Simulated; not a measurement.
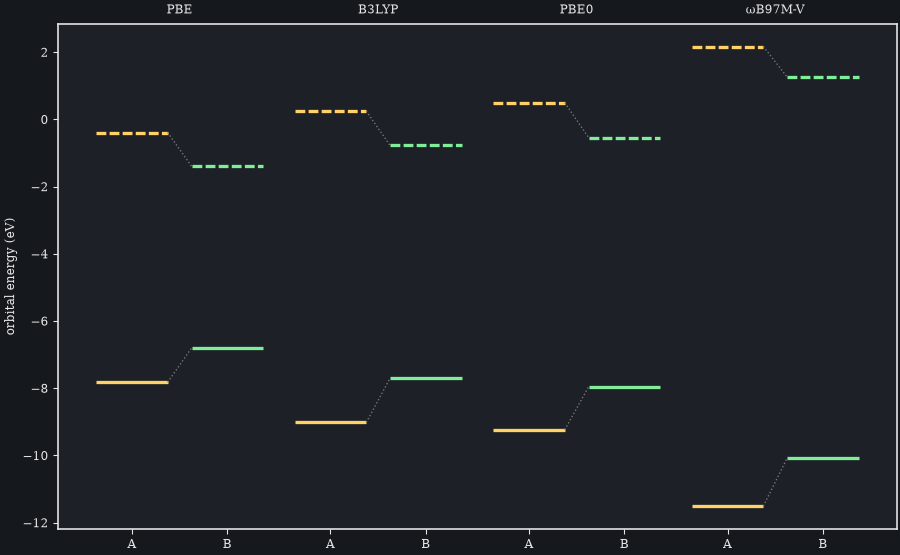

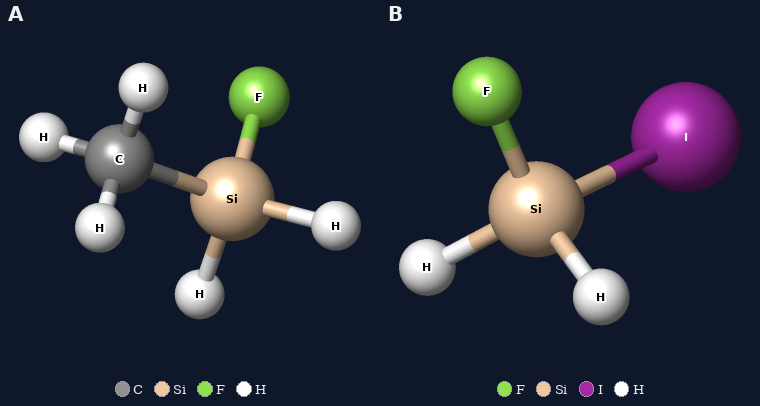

One change: A, CH₅FSi (SMILES C[SiH2]F), becomes B, SiH₂IF (SMILES F[SiH2]I). CH₃ on Si is replaced by I. HOMO (solid) and LUMO (dashed) computed in def2-TZVPP at PBE0-D4/def2-TZVP geometries, both minima by their frequencies, gas phase. Empty levels above zero depend strongly on the basis.

What does the change do to HOMO and LUMO?

PBE: the HOMO rises by 1.02 eV, the LUMO falls by 1.00 eV, and the separation goes from 7.43 to 5.41 eV. B3LYP: the HOMO rises by 1.32 eV, the LUMO falls by 1.02 eV, and the separation goes from 9.27 to 6.93 eV. PBE0: the HOMO rises by 1.28 eV, the LUMO falls by 1.04 eV, and the separation goes from 9.73 to 7.41 eV. ωB97M-V: the HOMO rises by 1.43 eV, the LUMO falls by 0.91 eV, and the separation goes from 13.68 to 11.34 eV.

Do the functionals agree on the effect?

They agree on the direction for both levels; the HOMO shift lies between 1.02 and 1.43 eV and the LUMO shift between −1.04 and −0.91 eV, while the separations themselves differ by up to 6.2 eV between functionals.

Note: core potentials past krypton; spin-orbit coupling is left out, and with I it can shift these values.
